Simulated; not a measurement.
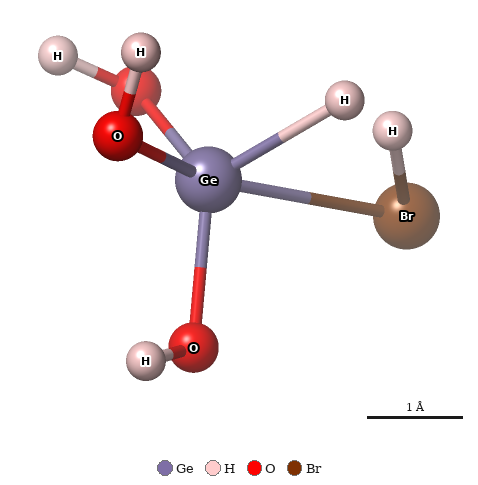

**Figure 1.** The starting structure (ball-and-stick view, seen at a tilt). Sticks mark near contacts. Bond lengths as drawn: Br–Ge 2.66 Å, Br–H 1.79 Å, Ge–H 1.81 Å, Ge–O 1.78 to 1.82 Å and H–O 0.98 Å.

# GeH5BrO3: molecular dynamics (part 1 of 3)

GeH5BrO3, computed with RKS PBE/def2-SVP.

It belongs to a series of runs on one base structure; here: dynamics from the highest image of the converged band.

### Input
```yaml
crystal:
  periodic: [false, false, false]
  atoms:
    - { symbol: Ge, position_ang: [0.19331, 0.217403, 0.029198] }
    - { symbol: H, position_ang: [-0.03796, -0.11309, 1.789059] }
    - { symbol: O, position_ang: [1.71382, -0.256479, -0.763167] }
    - { symbol: H, position_ang: [1.561669, -1.16731, -1.094875] }
    - { symbol: O, position_ang: [-0.853871, 1.535703, -0.564912] }
    - { symbol: H, position_ang: [-1.563033, 1.093874, -1.078981] }
    - { symbol: O, position_ang: [-0.751238, -1.291231, -0.340067] }
    - { symbol: H, position_ang: [-1.479916, -1.442208, 0.290581] }
    - { symbol: Br, position_ang: [1.54227, 2.043333, 1.418057] }
    - { symbol: H, position_ang: [0.529248, 0.667506, 1.955607] }
basis:
  gaussian: { orbitals: def2-SVP }
hamiltonian:
  xc: pbe
md:
  timestep: 0.5
  n_steps: 200
  ensemble: nve
  temperature: 100.0
  initial_velocities: maxwell_boltzmann
  seed: 4763
```

Hardware: 4 threads of Arm Neoverse V1, 24 GiB of memory available, shared host.

Launch command:
```bash
dft run input.yaml --threads 4 --pin off --max-ram 5120MiB --backend cpu --events-out ev --progress --plain --runs-dir out
```

### What the program printed
```
Engine: dft, aarch64-unknown-linux-gnu
Functional definition: PBE
  parameter kappa = 0.804
  parameter beta = 0.06672455060314922
  exchange = pbe_x(kappa = kappa, mu = beta*pi^2/3)
  correlation = pbe_c(beta = beta)
1415 factors; their error is unknown
mean field evaluation 1: about -132727.1404 eV, gradient 9.3e1 eV
mean field evaluation 2: about -132642.3852 eV, gradient 2.2e2 eV
mean field evaluation 4: about -132741.2143 eV, gradient 1.4e1 eV
mean field evaluation 8: about -132741.6655 eV, gradient 3.8e-1 eV
mean field evaluation 16: about -132741.5683 eV, gradient 7.3e-4 eV
mean field -132741.56831599 eV, -4878.1626601461 hartree, gradient 7.0e-5 eV, S^2 0.000000; 0 other end points of the search recorded, 0 dependent functions left out
the calculation of the forces begins
reference -132741.56835006 eV, -4878.1626613979 hartree; 48, 48 occupied and 83, 83 virtual orbitals, 1415 factors
md step     0: t =     0.00 fs  T =   100.0 K  F+E_penalty+E_count = -132741.56831599 eV  E_kin = 0.103408 eV  conserved = -132741.46490799 eV  (30 SCF iters)
these checks for a lower state are left out or cut short: starts, cluster_reference, orbital_swaps, neighbouring_geometries, increment
1415 factors; their error is unknown
mean field -132741.56503264 eV, -4878.1625394853 hartree, gradient 2.2e-5 eV, S^2 0.000000; 0 other end points of the search recorded, 0 dependent functions left out
the calculation of the forces begins
reference -132741.56506681 eV, -4878.1625407408 hartree; 48, 48 occupied and 83, 83 virtual orbitals, 1415 factors
md step     1: t =     0.50 fs  T =    96.9 K  F+E_penalty+E_count = -132741.56503264 eV  E_kin = 0.100227 eV  conserved = -132741.46480548 eV  (30 SCF iters)
[... from here on the SCF iterations and repeated set-up lines of each step are left out, up to the last step ...]
md step     2: t =     1.00 fs  T =    89.1 K  F+E_penalty+E_count = -132741.55667994 eV  E_kin = 0.092092 eV  conserved = -132741.46458744 eV  (30 SCF iters)
md step     3: t =     1.50 fs  T =    79.5 K  F+E_penalty+E_count = -132741.54660342 eV  E_kin = 0.082252 eV  conserved = -132741.46435134 eV  (30 SCF iters)
md step     4: t =     2.00 fs  T =    71.8 K  F+E_penalty+E_count = -132741.53848018 eV  E_kin = 0.074295 eV  conserved = -132741.46418493 eV  (29 SCF iters)
md step     5: t =     2.50 fs  T =    68.5 K  F+E_penalty+E_count = -132741.53492687 eV  E_kin = 0.070785 eV  conserved = -132741.46414193 eV  (30 SCF iters)
md step     6: t =     3.00 fs  T =    70.0 K  F+E_penalty+E_count = -132741.53662304 eV  E_kin = 0.072388 eV  conserved = -132741.46423543 eV  (29 SCF iters)
md step     7: t =     3.50 fs  T =    75.1 K  F+E_penalty+E_count = -132741.54209868 eV  E_kin = 0.077663 eV  conserved = -132741.46443594 eV  (30 SCF iters)
md step     8: t =     4.00 fs  T =    80.8 K  F+E_penalty+E_count = -132741.54822138 eV  E_kin = 0.083548 eV  conserved = -132741.46467367 eV  (29 SCF iters)
md step     9: t =     4.50 fs  T =    83.6 K  F+E_penalty+E_count = -132741.55132649 eV  E_kin = 0.086476 eV  conserved = -132741.46485067 eV  (30 SCF iters)
md step    10: t =     5.00 fs  T =    81.1 K  F+E_penalty+E_count = -132741.54876062 eV  E_kin = 0.083887 eV  conserved = -132741.46487332 eV  (29 SCF iters)
md step    11: t =     5.50 fs  T =    73.1 K  F+E_penalty+E_count = -132741.54031007 eV  E_kin = 0.075607 eV  conserved = -132741.46470294 eV  (30 SCF iters)
md step    12: t =     6.00 fs  T =    62.2 K  F+E_penalty+E_count = -132741.52872912 eV  E_kin = 0.064328 eV  conserved = -132741.46440145 eV  (29 SCF iters)
md step    13: t =     6.50 fs  T =    52.8 K  F+E_penalty+E_count = -132741.51872367 eV  E_kin = 0.054600 eV  conserved = -132741.46412353 eV  (31 SCF iters)
md step    14: t =     7.00 fs  T =    48.9 K  F+E_penalty+E_count = -132741.51457332 eV  E_kin = 0.050543 eV  conserved = -132741.46403065 eV  (30 SCF iters)
md step    15: t =     7.50 fs  T =    51.8 K  F+E_penalty+E_count = -132741.51770179 eV  E_kin = 0.053524 eV  conserved = -132741.46417770 eV  (30 SCF iters)
md step    16: t =     8.00 fs  T =    59.4 K  F+E_penalty+E_count = -132741.52585978 eV  E_kin = 0.061389 eV  conserved = -132741.46447078 eV  (30 SCF iters)
md step    17: t =     8.50 fs  T =    67.5 K  F+E_penalty+E_count = -132741.53452630 eV  E_kin = 0.069788 eV  conserved = -132741.46473808 eV  (30 SCF iters)
md step    18: t =     9.00 fs  T =    72.2 K  F+E_penalty+E_count = -132741.53950274 eV  E_kin = 0.074657 eV  conserved = -132741.46484541 eV  (30 SCF iters)
md step    19: t =     9.50 fs  T =    71.8 K  F+E_penalty+E_count = -132741.53899508 eV  E_kin = 0.074233 eV  conserved = -132741.46476225 eV  (30 SCF iters)
md step    20: t =    10.00 fs  T =    67.3 K  F+E_penalty+E_count = -132741.53416058 eV  E_kin = 0.069612 eV  conserved = -132741.46454907 eV  (29 SCF iters)
md step    21: t =    10.50 fs  T =    61.8 K  F+E_penalty+E_count = -132741.52823303 eV  E_kin = 0.063927 eV  conserved = -132741.46430619 eV  (30 SCF iters)
md step    22: t =    11.00 fs  T =    58.8 K  F+E_penalty+E_count = -132741.52497400 eV  E_kin = 0.060847 eV  conserved = -132741.46412688 eV  (31 SCF iters)
md step    23: t =    11.50 fs  T =    61.0 K  F+E_penalty+E_count = -132741.52719082 eV  E_kin = 0.063119 eV  conserved = -132741.46407158 eV  (30 SCF iters)
md step    24: t =    12.00 fs  T =    69.2 K  F+E_penalty+E_count = -132741.53576214 eV  E_kin = 0.071605 eV  conserved = -132741.46415750 eV  (31 SCF iters)
md step    25: t =    12.50 fs  T =    82.2 K  F+E_penalty+E_count = -132741.54935250 eV  E_kin = 0.084994 eV  conserved = -132741.46435888 eV  (31 SCF iters)
md step    26: t =    13.00 fs  T =    96.9 K  F+E_penalty+E_count = -132741.56484271 eV  E_kin = 0.100236 eV  conserved = -132741.46460682 eV  (31 SCF iters)
md step    27: t =    13.50 fs  T =   109.9 K  F+E_penalty+E_count = -132741.57842773 eV  E_kin = 0.113622 eV  conserved = -132741.46480532 eV  (31 SCF iters)
md step    28: t =    14.00 fs  T =   118.3 K  F+E_penalty+E_count = -132741.58714450 eV  E_kin = 0.122286 eV  conserved = -132741.46485877 eV  (31 SCF iters)
md step    29: t =    14.50 fs  T =   121.5 K  F+E_penalty+E_count = -132741.59033284 eV  E_kin = 0.125610 eV  conserved = -132741.46472326 eV  (31 SCF iters)
md step    30: t =    15.00 fs  T =   121.7 K  F+E_penalty+E_count = -132741.59025130 eV  E_kin = 0.125799 eV  conserved = -132741.46445254 eV  (31 SCF iters)
md step    31: t =    15.50 fs  T =   122.8 K  F+E_penalty+E_count = -132741.59118639 eV  E_kin = 0.126991 eV  conserved = -132741.46419540 eV  (30 SCF iters)
md step    32: t =    16.00 fs  T =   128.7 K  F+E_penalty+E_count = -132741.59716467 eV  E_kin = 0.133050 eV  conserved = -132741.46411441 eV  (31 SCF iters)
md step    33: t =    16.50 fs  T =   140.4 K  F+E_penalty+E_count = -132741.60950473 eV  E_kin = 0.145232 eV  conserved = -132741.46427244 eV  (31 SCF iters)
md step    34: t =    17.00 fs  T =   156.0 K  F+E_penalty+E_count = -132741.62588032 eV  E_kin = 0.161297 eV  conserved = -132741.46458367 eV  (31 SCF iters)
md step    35: t =    17.50 fs  T =   170.9 K  F+E_penalty+E_count = -132741.64160458 eV  E_kin = 0.176729 eV  conserved = -132741.46487551 eV  (30 SCF iters)
md step    36: t =    18.00 fs  T =   181.0 K  F+E_penalty+E_count = -132741.65222490 eV  E_kin = 0.187220 eV  conserved = -132741.46500507 eV  (29 SCF iters)
md step    37: t =    18.50 fs  T =   184.5 K  F+E_penalty+E_count = -132741.65572923 eV  E_kin = 0.190799 eV  conserved = -132741.46493014 eV  (30 SCF iters)
md step    38: t =    19.00 fs  T =   182.3 K  F+E_penalty+E_count = -132741.65326059 eV  E_kin = 0.188557 eV  conserved = -132741.46470312 eV  (31 SCF iters)
md step    39: t =    19.50 fs  T =   177.9 K  F+E_penalty+E_count = -132741.64835552 eV  E_kin = 0.183931 eV  conserved = -132741.46442441 eV  (32 SCF iters)
md step    40: t =    20.00 fs  T =   175.2 K  F+E_penalty+E_count = -132741.64539524 eV  E_kin = 0.181200 eV  conserved = -132741.46419542 eV  (31 SCF iters)
md step    41: t =    20.50 fs  T =   177.9 K  F+E_penalty+E_count = -132741.64800285 eV  E_kin = 0.183916 eV  conserved = -132741.46408710 eV  (30 SCF iters)
md step    42: t =    21.00 fs  T =   187.4 K  F+E_penalty+E_count = -132741.65787851 eV  E_kin = 0.193743 eV  conserved = -132741.46413518 eV  (31 SCF iters)
md step    43: t =    21.50 fs  T =   203.0 K  F+E_penalty+E_count = -132741.67427624 eV  E_kin = 0.209953 eV  conserved = -132741.46432348 eV  (28 SCF iters)
md step    44: t =    22.00 fs  T =   222.1 K  F+E_penalty+E_count = -132741.69426189 eV  E_kin = 0.229671 eV  conserved = -132741.46459042 eV  (31 SCF iters)
md step    45: t =    22.50 fs  T =   240.7 K  F+E_penalty+E_count = -132741.71372193 eV  E_kin = 0.248887 eV  conserved = -132741.46483542 eV  (30 SCF iters)
md step    46: t =    23.00 fs  T =   255.3 K  F+E_penalty+E_count = -132741.72895213 eV  E_kin = 0.264002 eV  conserved = -132741.46494983 eV  (30 SCF iters)
md step    47: t =    23.50 fs  T =   264.4 K  F+E_penalty+E_count = -132741.73832809 eV  E_kin = 0.273460 eV  conserved = -132741.46486822 eV  (30 SCF iters)
md step    48: t =    24.00 fs  T =   269.5 K  F+E_penalty+E_count = -132741.74326321 eV  E_kin = 0.278644 eV  conserved = -132741.46461897 eV  (30 SCF iters)
md step    49: t =    24.50 fs  T =   274.0 K  F+E_penalty+E_count = -132741.74770121 eV  E_kin = 0.283367 eV  conserved = -132741.46433418 eV  (30 SCF iters)
md step    50: t =    25.00 fs  T =   282.3 K  F+E_penalty+E_count = -132741.75606718 eV  E_kin = 0.291885 eV  conserved = -132741.46418178 eV  (30 SCF iters)
md step    51: t =    25.50 fs  T =   296.4 K  F+E_penalty+E_count = -132741.77072965 eV  E_kin = 0.306477 eV  conserved = -132741.46425255 eV  (30 SCF iters)
md step    52: t =    26.00 fs  T =   315.4 K  F+E_penalty+E_count = -132741.79064118 eV  E_kin = 0.326147 eV  conserved = -132741.46449442 eV  (30 SCF iters)
md step    53: t =    26.50 fs  T =   335.9 K  F+E_penalty+E_count = -132741.81210952 eV  E_kin = 0.347354 eV  conserved = -132741.46475557 eV  (31 SCF iters)
md step    54: t =    27.00 fs  T =   354.1 K  F+E_penalty+E_count = -132741.83107985 eV  E_kin = 0.366188 eV  conserved = -132741.46489223 eV  (30 SCF iters)
md step    55: t =    27.50 fs  T =   368.0 K  F+E_penalty+E_count = -132741.84534154 eV  E_kin = 0.380492 eV  conserved = -132741.46484939 eV  (30 SCF iters)
md step    56: t =    28.00 fs  T =   377.9 K  F+E_penalty+E_count = -132741.85543715 eV  E_kin = 0.390770 eV  conserved = -132741.46466668 eV  (31 SCF iters)
md step    57: t =    28.50 fs  T =   386.5 K  F+E_penalty+E_count = -132741.86411679 eV  E_kin = 0.399682 eV  conserved = -132741.46443456 eV  (31 SCF iters)
md step    58: t =    29.00 fs  T =   397.2 K  F+E_penalty+E_count = -132741.87494810 eV  E_kin = 0.410699 eV  conserved = -132741.46424905 eV  (30 SCF iters)
md step    59: t =    29.50 fs  T =   412.6 K  F+E_penalty+E_count = -132741.89081186 eV  E_kin = 0.426634 eV  conserved = -132741.46417827 eV  (28 SCF iters)
md step    60: t =    30.00 fs  T =   433.8 K  F+E_penalty+E_count = -132741.91279805 eV  E_kin = 0.448547 eV  conserved = -132741.46425098 eV  (29 SCF iters)
md step    61: t =    30.50 fs  T =   459.6 K  F+E_penalty+E_count = -132741.93973534 eV  E_kin = 0.475283 eV  conserved = -132741.46445249 eV  (30 SCF iters)
md step    62: t =    31.00 fs  T =   487.1 K  F+E_penalty+E_count = -132741.96843918 eV  E_kin = 0.503714 eV  conserved = -132741.46472523 eV  (30 SCF iters)
md step    63: t =    31.50 fs  T =   512.2 K  F+E_penalty+E_count = -132741.99466473 eV  E_kin = 0.529695 eV  conserved = -132741.46496969 eV  (30 SCF iters)
md step    64: t =    32.00 fs  T =   531.5 K  F+E_penalty+E_count = -132742.01464538 eV  E_kin = 0.549567 eV  conserved = -132741.46507804 eV  (29 SCF iters)
md step    65: t =    32.50 fs  T =   543.3 K  F+E_penalty+E_count = -132742.02677848 eV  E_kin = 0.561804 eV  conserved = -132741.46497403 eV  (30 SCF iters)
md step    66: t =    33.00 fs  T =   549.4 K  F+E_penalty+E_count = -132742.03274761 eV  E_kin = 0.568076 eV  conserved = -132741.46467125 eV  (29 SCF iters)
md step    67: t =    33.50 fs  T =   554.1 K  F+E_penalty+E_count = -132742.03723864 eV  E_kin = 0.572941 eV  conserved = -132741.46429764 eV  (29 SCF iters)
md step    68: t =    34.00 fs  T =   562.7 K  F+E_penalty+E_count = -132742.04594518 eV  E_kin = 0.581901 eV  conserved = -132741.46404454 eV  (28 SCF iters)
md step    69: t =    34.50 fs  T =   578.9 K  F+E_penalty+E_count = -132742.06268001 eV  E_kin = 0.598630 eV  conserved = -132741.46404955 eV  (28 SCF iters)
md step    70: t =    35.00 fs  T =   602.5 K  F+E_penalty+E_count = -132742.08731545 eV  E_kin = 0.623010 eV  conserved = -132741.46430578 eV  (28 SCF iters)
md step    71: t =    35.50 fs  T =   629.8 K  F+E_penalty+E_count = -132742.11590365 eV  E_kin = 0.651230 eV  conserved = -132741.46467341 eV  (28 SCF iters)
md step    72: t =    36.00 fs  T =   655.5 K  F+E_penalty+E_count = -132742.14280674 eV  E_kin = 0.677831 eV  conserved = -132741.46497578 eV  (29 SCF iters)
md step    73: t =    36.50 fs  T =   675.3 K  F+E_penalty+E_count = -132742.16337317 eV  E_kin = 0.698269 eV  conserved = -132741.46510458 eV  (29 SCF iters)
md step    74: t =    37.00 fs  T =   687.2 K  F+E_penalty+E_count = -132742.17564481 eV  E_kin = 0.710596 eV  conserved = -132741.46504877 eV  (29 SCF iters)
md step    75: t =    37.50 fs  T =   692.1 K  F+E_penalty+E_count = -132742.18056585 eV  E_kin = 0.715695 eV  conserved = -132741.46487075 eV  (27 SCF iters)
md step    76: t =    38.00 fs  T =   692.8 K  F+E_penalty+E_count = -132742.18104254 eV  E_kin = 0.716384 eV  conserved = -132741.46465877 eV  (27 SCF iters)
md step    77: t =    38.50 fs  T =   692.5 K  F+E_penalty+E_count = -132742.18054969 eV  E_kin = 0.716058 eV  conserved = -132741.46449178 eV  (28 SCF iters)
md step    78: t =    39.00 fs  T =   693.8 K  F+E_penalty+E_count = -132742.18185393 eV  E_kin = 0.717433 eV  conserved = -132741.46442106 eV  (27 SCF iters)
md step    79: t =    39.50 fs  T =   697.9 K  F+E_penalty+E_count = -132742.18618755 eV  E_kin = 0.721727 eV  conserved = -132741.46446027 eV  (26 SCF iters)
md step    80: t =    40.00 fs  T =   704.5 K  F+E_penalty+E_count = -132742.19304161 eV  E_kin = 0.728461 eV  conserved = -132741.46458018 eV  (27 SCF iters)
md step    81: t =    40.50 fs  T =   711.7 K  F+E_penalty+E_count = -132742.20064733 eV  E_kin = 0.735935 eV  conserved = -132741.46471280 eV  (29 SCF iters)
md step    82: t =    41.00 fs  T =   717.8 K  F+E_penalty+E_count = -132742.20707083 eV  E_kin = 0.742302 eV  conserved = -132741.46476858 eV  (29 SCF iters)
md step    83: t =    41.50 fs  T =   722.3 K  F+E_penalty+E_count = -132742.21159686 eV  E_kin = 0.746916 eV  conserved = -132741.46468046 eV  (30 SCF iters)
md step    84: t =    42.00 fs  T =   726.5 K  F+E_penalty+E_count = -132742.21571928 eV  E_kin = 0.751262 eV  conserved = -132741.46445691 eV  (29 SCF iters)
md step    85: t =    42.50 fs  T =   733.7 K  F+E_penalty+E_count = -132742.22292900 eV  E_kin = 0.758719 eV  conserved = -132741.46421041 eV  (29 SCF iters)
md step    86: t =    43.00 fs  T =   747.4 K  F+E_penalty+E_count = -132742.23695301 eV  E_kin = 0.772845 eV  conserved = -132741.46410843 eV  (29 SCF iters)
md step    87: t =    43.50 fs  T =   768.8 K  F+E_penalty+E_count = -132742.25922629 eV  E_kin = 0.794967 eV  conserved = -132741.46425921 eV  (29 SCF iters)
md step    88: t =    44.00 fs  T =   795.6 K  F+E_penalty+E_count = -132742.28729748 eV  E_kin = 0.822678 eV  conserved = -132741.46461973 eV  (29 SCF iters)
md step    89: t =    44.50 fs  T =   822.4 K  F+E_penalty+E_count = -132742.31549212 eV  E_kin = 0.850476 eV  conserved = -132741.46501645 eV  (29 SCF iters)
```

Run time: the PBE/def2-SVP dynamics run behind this (10 atoms in its input) needed 5.3 min of wall time on 4 threads of Arm Neoverse V1. The machine was shared with other jobs. The program was a development build.
